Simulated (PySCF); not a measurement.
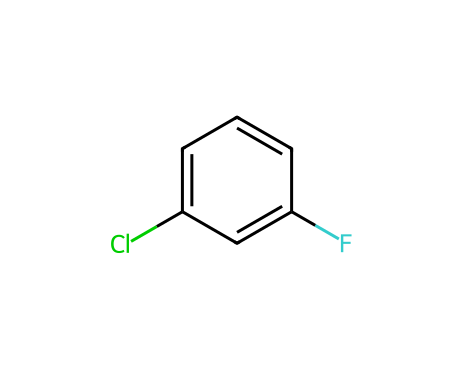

Simulated data, not a measurement (program: PySCF).

Question: Give its SMILES.

Answer: Fc1cccc(Cl)c1

Question: Give the formula, hydrogens included.

Answer: C6H4ClF.

Question: An optimisation with PBE0-D3(BJ)/def2-SVP gave a structure of which point group?

Answer: Cs.

Time and hardware: the PBE0-D3(BJ)/def2-SVP geometry optimisation behind this (12 atoms in its input) took 42 s on one thread (processor not recorded).
